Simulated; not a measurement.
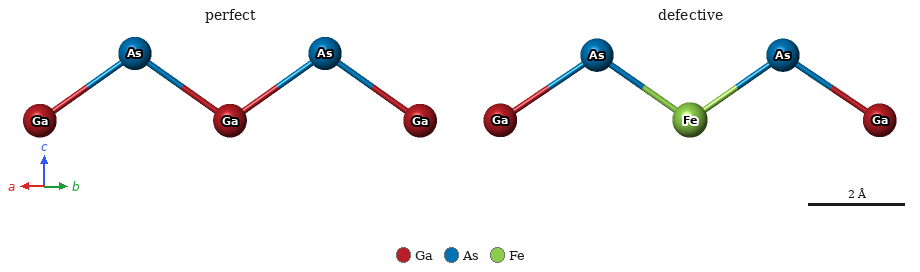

Left: perfect GaAs. Right: the same region with one point defect, after relaxing the atoms in a supercell of 128 sites. A ball-and-stick model of the atoms within 4.6 Å of one point, in a slice 3.4 Å thick across the line of sight, seen along [110].

All numbers below come from DFT, PBEsol, PAW, plane waves. Settings: plane-wave cutoff 420 eV; k-point mesh 1 × 1 × 1; mesh shifted by (0.25, 0.25, 0.25); collinear spin. Fermi-Dirac smearing of 0.01 eV. The axes drawn are those of the host's conventional cell.

Q: Which defect is it?

A: A gallium atom is replaced by iron.

The charge state of the cell is 0.

Q: How does the lattice respond?

A: In the host the Ga atom has 4 As at 2.45 Å; the Fe atom ends with 4 As at 2.37 to 2.39 Å. Of the host's atoms, an arsenic atom moves furthest from its site, by 0.10 Å. The cell's net moment is 4.89 μB.

Timing: the PBEsol relaxation behind this (128 atoms in its input) needed 20 s of wall time on one NVIDIA GB200 GPU, with 8 threads of Arm Neoverse V2. The machine was shared with other jobs. The program was a development build.
